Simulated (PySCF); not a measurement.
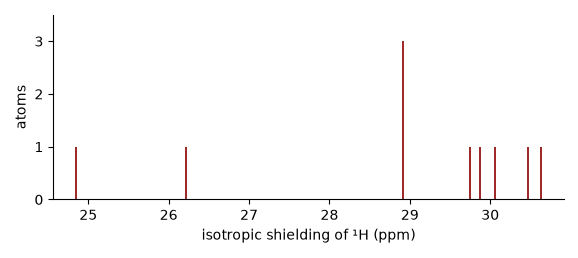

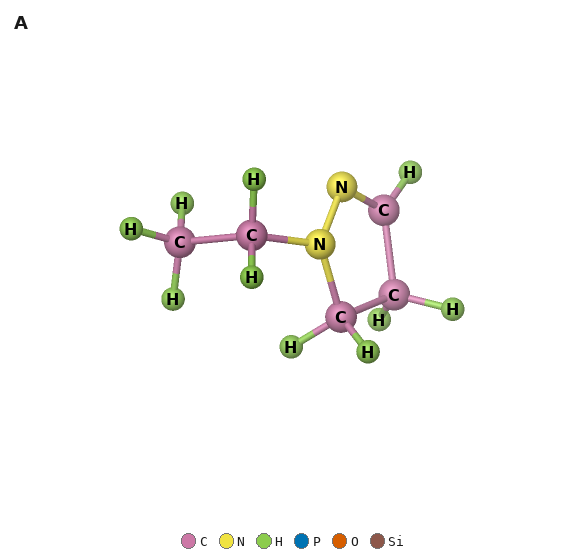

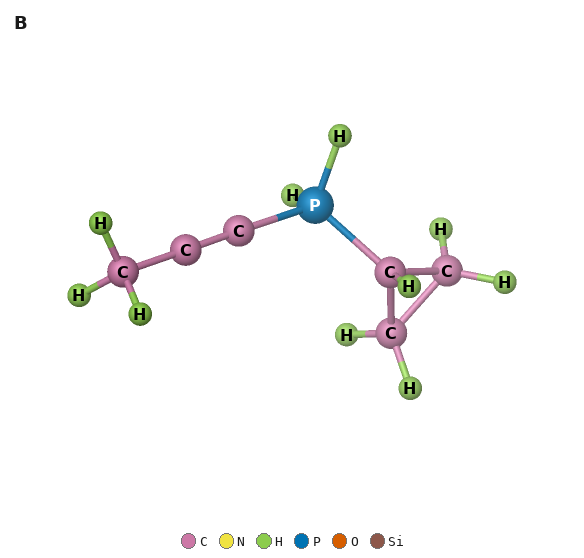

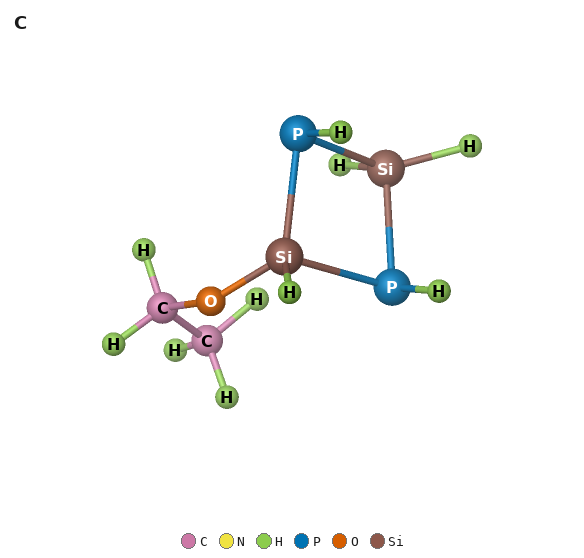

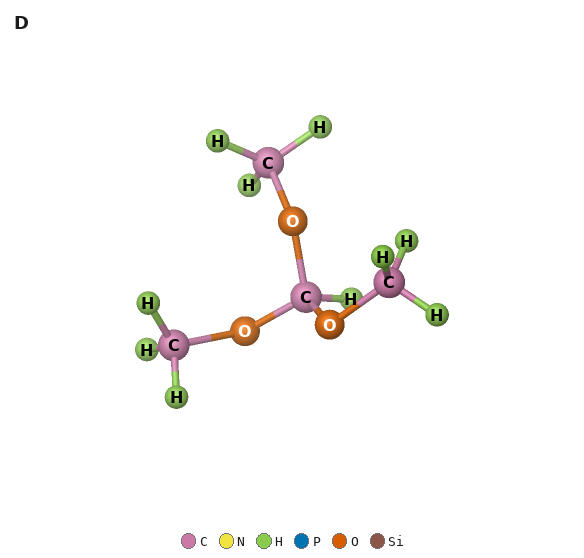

The sticks are computed shieldings of one of the molecules, for one fixed geometry (GFN2-xTB) with near-equal lines merged to their mean. Low shielding means a high chemical shift. Method: GIAO PBE0/pcSseg-1 NMR shielding, non-relativistic, gas phase (PySCF 2.14.0).

Match the spectrum to a structure.

B, `CC#C[PH2+]C1CC1`. Its 10 H atoms give lines at 24.85, 26.21, 28.92 (3 atoms), 29.75, 29.88, 30.06, 30.47, 30.63 ppm.

The geometry is semi-empirical. Around P such bond lengths and angles can be off by a tenth of an ångström or more and by several degrees, and values that hang on the shape move with them.

Timing: 4 timed runs behind this (PBE0/pcSseg-1 NMR shielding; inputs of 17 atoms) needed 54 to 82 s of wall time each, on one thread (processor not recorded).
